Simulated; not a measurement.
# LaN: Wannier-function calculation

LaN (Pm-3m, 2 atoms in the cell), computed with maximally localised Wannier functions of PBE bands, plane waves, PAW, no spin polarisation.

The structure was built on a prototype by a generator. The geometry comes from this level: r2SCAN. It belongs to a series of runs on one base structure; here: metal d and anion p. Figures and captions count atoms from 1; the log counts them from 0 in places.

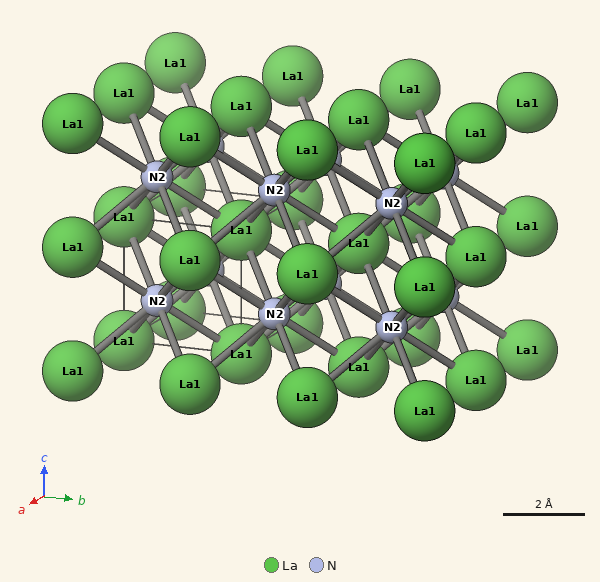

Fig. 1: The input geometry (ball-and-stick view of the cell of the calculation, repeated 2 × 3 × 2, seen slightly off an axis; atoms are numbered from 1 in the order of the input). An atom can appear more than once, as a periodic image. Near neighbours in the periodic cell (some may lie outside the picture): La has 8 N at 2.74 Å; N has 8 La at 2.74 Å.

### The input
```yaml
crystal:
  lattice:
    - [3.1661152769, 0.0, 0.0]
    - [0.0, 3.1661152769, 0.0]
    - [0.0, 0.0, 3.1661152769]
  atoms:
    - { symbol: La, position: [0.0, 0.0, 0.0] }
    - { symbol: "N", position: [0.5, 0.5, 0.5] }
kpoints:
  mp_grid: { grid: [6, 6, 6] }
  band_path:
    path:
      - [[0.0, 0.0, 0.0], [1.243736851634e-51, 0.5, -5.069119346455e-36], [0.5, 0.5, -1.013823869291e-35], [0.0, 0.0, 0.0], [0.5, 0.5, 0.5], [1.243736851634e-51, 0.5, -5.069119346455e-36]]
      - [[0.5, 0.5, 0.5], [0.5, 0.5, -1.013823869291e-35]]
    npoints: 10
hamiltonian:
  xc: pbe
scf:
  occupations: { method: fermi_dirac, width: 0.02 }
  n_extra_bands: 6
output:
  forces: false
  stress: false
  eigenvalues: true
  wannier:
    kmesh: [6, 6, 6]
    projections: [{ species: La, l: d, shell: 5 }, { species: "N", l: p, shell: 2 }]
    minimise: true
    write_hr: true
    conv_tol: 1.0e-08
    max_iter: 3000
```

### File wannier.win
```
! dft wannier90 interface
! projections by site (counted from 0) and shell: 0 5D, 1 2P
! states of the run's bands (counted from 1): combinations of 6-21
! their least projectability: 0.3982
num_bands = 8
num_wann  = 8
num_iter  = 2000
conv_tol = 1e-8
conv_window = 5
guiding_centres = true
write_hr = true

begin unit_cell_cart
Ang
             3.1661152769                      0.0                      0.0
                      0.0             3.1661152769                      0.0
                      0.0                      0.0             3.1661152769
end unit_cell_cart

begin atoms_frac
La                       0.0                      0.0                      0.0
N                        0.5                      0.5                      0.5
end atoms_frac

mp_grid = 6 6 6
```

Machine: 4 threads of Intel Xeon (Granite Rapids), 16 GiB of memory available, shared host.

Launched with:
```bash
dft run input.yaml --threads 4 --pin off --max-ram 3686MiB --backend cpu --events-out ev --progress --plain --runs-dir out
```

### The program's output
```
La: projections on atomic orbitals take those of the free atom [Kr 4d10] 4f0 5s2 5p6 5d1 6s2, of charge +0.00 (hamiltonian.pseudopotentials.projection_atoms); the dataset's partial waves leave at most 1.9e-5 of an orbital's norm unspanned inside its sphere
scf.n_extra_bands = 6 over 8 filled bands (N_el = 16.0): the run solves 14 bands
Engine: dft, x86_64-unknown-linux-gnu
Pseudopotentials: kind: paw
Pseudopotential: La, paw, valence charge 11, recommended cutoff 420 eV (normal), La.paw
Pseudopotential: N, paw, valence charge 5, recommended cutoff 420 eV (normal), N.paw
Functional definition: PBE
  parameter kappa = 0.804
  parameter beta = 0.06672455060314922
  exchange = pbe_x(kappa = kappa, mu = beta*pi^2/3)
  correlation = pbe_c(beta = beta)
Crystal: 2 atoms, lattice volume = 31.738 Å³
Basis set: ecut = 420 eV, 619 PW (Γ)
Bands: 14, of which v1, the nominal top of the filled ones, is band 8 counted from 1 (7 counted from 0)
Symmetry: 48 space group operations
Space group: Pm-3m (ITA 221), of the structure as read, at distance tolerance 3.2e-5 Å
k-points: 20 of 216
Non-local potential: La, projectors of the file, l = 0: 3, l = 1: 2, l = 2: 2, l = 3: 3
Non-local potential: N, projectors of the file, l = 0: 2, l = 1: 2, l = 2: 1
PAW form: soft (Blöchl's): semilocal exchange-correlation on the pseudo side does not see the compensation charge
PAW one-centre angular grid: La, 590 points (default); XC on 64 Gauss nodes
PAW one-centre angular grid: N, 110 points (default); XC on 64 Gauss nodes
Initial density: superposition of atomic densities (neutral atoms: chi_scale 0, normalization atom), corrected by the library's trained network
Initial wavefunctions: pseudopotential atomic-orbital guess
Functional: x = pbe(κ = 0.804, μ = 0.2195149727645171), c = pbe(β = 0.06672455060314922)
SCF iter   1: F=—  HF=-6635.485396 eV  |F-HF|=—  |Δ(HF+E_count)|=         —  Δρ=6.35e-3  dr2=1.79e-2  ethr=1.77e-3  ⟨swp⟩=5.0  Hψ=1305  notcnv=0
preconditioner: auto → none  [insulator: Δε(μ)=0.278 eV  Ē_g=12.020 eV  σ=0.020 eV  W_gap=0.59  n_scr=6 (ndim 8)  ℏωp=24.7 eV  f_vac=0.000  D(μ)=1.37/eV (n_scr^D=6)  ε∞_Penn≈5.2]
SCF iter   2: F=—  HF=-6635.489098 eV  |F-HF|=—  |Δ(HF+E_count)|=   3.70e-3  Δρ=9.26e-3  dr2=3.26e-2  ethr=1.12e-4  ⟨swp⟩=2.2  Hψ=608  notcnv=0  defer=29
SCF iter   3: F=—  HF=-6635.483480 eV  |F-HF|=—  |Δ(HF+E_count)|=   5.62e-3  Δρ=1.68e-3  dr2=4.67e-4  ethr=1.12e-4  ⟨swp⟩=2.0  Hψ=419  notcnv=0  defer=29
SCF iter   4: F=—  HF=-6635.483745 eV  |F-HF|=—  |Δ(HF+E_count)|=   2.65e-4  Δρ=1.18e-4  dr2=1.78e-6  ethr=2.92e-6  ⟨swp⟩=2.5  Hψ=502  notcnv=0  defer=29
SCF iter   5: F=—  HF=-6635.483748 eV  |F-HF|=—  |Δ(HF+E_count)|=   2.82e-6  Δρ=2.58e-5  dr2=1.06e-7  ethr=1.11e-8  ⟨swp⟩=2.1  Hψ=415  notcnv=0  defer=29
SCF iter   6: F=-6635.483748 eV  HF=-6635.483748 eV  |F-HF|=9.09e-11  |Δ(HF+E_count)|=   6.08e-8  Δρ=2.30e-6  dr2=8.66e-10  ethr=6.25e-10  ⟨swp⟩=4.9  Hψ=969  notcnv=0
SCF 1 converged in 6 iterations: F = -6635.483748 eV  dr2 = 8.66e-10
  greatest PAW one-centre occupation: 0.971 electrons in one spin orbital (limit 2), on the La atom at site 0 (counted from 0), in its partial waves of l = 0
NSCF: frozen V_eff on 62 k-points
NSCF: frozen V_eff on 23 k-points
the Wannier pass solved 23 of the 216 points of its mesh, and has the states at the others by symmetry: states obtained by the crystal's operations at points that were solved too leave a residual of 3.81e-13 eV (read by the count's bands and the next), within 4.76e-6 eV
NSCF: frozen V_eff on 23 k-points
the Wannier pass solved 23 of the 216 points of its mesh, and has the states at the others by symmetry: states obtained by the crystal's operations at points that were solved too leave a residual of 2.89e-13 eV (read by the count's bands and the next), within 4.76e-6 eV
NSCF: frozen V_eff on 23 k-points
the Wannier pass solved 23 of the 216 points of its mesh, and has the states at the others by symmetry: states obtained by the crystal's operations at points that were solved too leave a residual of 2.65e-13 eV (read by the count's bands and the next), within 4.76e-6 eV
SCF converged after 6 iterations
Free energy (F): -6635.483748 eV
Harris-Foulkes:  -6635.483748 eV  (|F-HF|=9.09e-11)
Internal energy: -6635.482167 eV  (E = F + TS)
E sigma→0 (E₀):  -6635.482958 eV
Entropy (-TS):   -0.001580 eV (-0.790 meV/atom)
Fermi energy:    14.366981 eV
--- Per-component energies (eV) ---
  E_band       = 42.003907
  E_kinetic    = 322.381361
  E_local      = -312.158703  (includes V_loc(G=0)·N_el)
  E_nonlocal   = 143.254773
  E_hartree    = 98.854427
  E_xc         = -200.502188
  E_vxc        = -225.481697  (∫ρ·V_xc dr)
  E_paw        = -5544.709395  (= ΣΔE_a)
  E_vpaw       = -83.700425  (= ΣTr[D̂ρ^β])
  E_aug_tail   = 0.000090  (compensation charges beyond the density's cutoff)
  E_ewald      = -1142.602532
  E_smearing   = -0.001580  (= −TS)
  E_closure    = -0.000000  (closes the sum)
  Σ components = -6635.483748   (vs F -6635.483748, Δ=0.00e0)
--- Band table (eV; the first three rows and the last of 20) ---
  k-point 0: bands = ["-17.7556", "-0.0617", "-0.0617", "-0.0617", "2.0555", "13.8942", "13.8942", "14.6394", "14.6394", "14.6394", "17.5965", "17.5965", "17.5965", "18.2226"]
  k-point 1: bands = ["-17.6572", "-1.2275", "0.0282", "0.0282", "2.7883", "13.3407", "14.1062", "14.3598", "14.3598", "15.3872", "17.4695", "17.6302", "17.6302", "18.1689"]
  k-point 2: bands = ["-17.4498", "-2.7624", "0.2160", "0.2160", "3.6337", "11.8151", "13.7507", "13.7507", "14.6343", "17.0172", "17.1124", "17.7074", "17.7074", "18.0692"]
  k-point 19: bands = ["-16.5877", "-1.8443", "-1.8443", "-1.8443", "3.0704", "10.1955", "10.1955", "10.1955", "17.7367", "17.7367", "17.7367", "18.1550", "18.2394", "18.2394"]
Wannier search: line search 1 of at most 3000: gauge-dependent spread (as the search counts it) 0.6970254 Å², largest recent change 7.4e-1 Å² and fall left 1.6e-3 Å² against conv_tol 1.0e-8 Å², 0 stops escaped
```

### File wannier.spreads.toml
```
omega_i_ang2 = 22.155203555566573
omega_d_ang2 = 0.0000000000000000000000000013505372556373054
omega_od_ang2 = 0.6945100566258013
omega_total_ang2 = 22.849713612192375
least_projectability = 0.39819200072042865
b_vectors_match_mmn = true
n_iter = 8
converged = true
rejected_fitted_steps = 0

[[wannier]]
r = [1.5830576384499906, 1.5830576384499908, 1.5830576384499908]
spread = 1.5674483560053734

[[wannier]]
r = [1.5830576384499906, 1.5830576384499906, 1.5830576384499897]
spread = 1.5691753340727912

[[wannier]]
r = [1.5830576384499901, 1.5830576384499895, 1.5830576384499901]
spread = 1.5691753341074541

[[wannier]]
r = [0.00000000000000016766547916342053, -0.00000000000000005306686143049669, 0.0000000000000006994923003035911]
spread = 3.3617303724222842

[[wannier]]
r = [0.00000000000000014816156001161, -0.0000000000000004858578218682697, -0.0000000000000007578177231415036]
spread = 3.361730372450193

[[wannier]]
r = [0.0000000000000003002663078690095, 0.00000000000000028635444043016743, -0.00000000000000005467199046934644]
spread = 3.361782739238123

[[wannier]]
r = [-0.0000000000000012763137983015944, 0.0000000000000008592822517481164, 0.0000000000000007611424339430228]
spread = 4.028504141453501

[[wannier]]
r = [0.000000000000001217133849960511, -0.0000000000000014064514765414523, -0.00000000000000022129215404183162]
spread = 4.030166962442717

[[curvature_check]]
after_line_search = 8
omega_tilde_before_ang2 = 0.6945100566258013
krylov_steps = 22
lowest_ritz_value_ang2 = 0.000159072178688872
residual_ang2 = 1.9863572521742015e-12
settled = true
outcome = "no-negative-curvature"
```

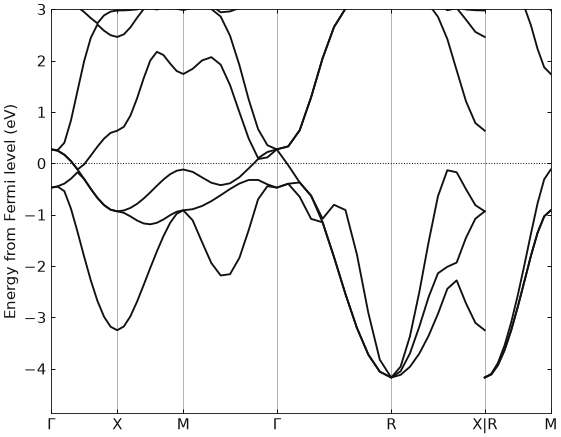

Fig. 2: Band structure along Γ–X–M–Γ–R–X|R–M, with energies from the Fermi level. Bands cross the Fermi level: a metal at this level of theory.

### Summary

```json
{"quantity": "outcome", "value": "converged"}
{"quantity": "space group (tolerance 0.01 Å)", "value": "Pm-3m (221)"}
{"quantity": "electrons treated", "value": "16"}
{"quantity": "free energy", "value": "−6635.4837 eV"}
{"quantity": "total spread of the Wannier functions", "value": "22.850 Å²"}
{"quantity": "Fermi energy", "value": "14.367 eV"}
{"quantity": "band gap", "value": "none (metallic)"}
{"quantity": "wall time", "value": "0.94 s (CPU time 2.7 s)"}
{"quantity": "peak memory", "value": "0.41 GiB"}
```
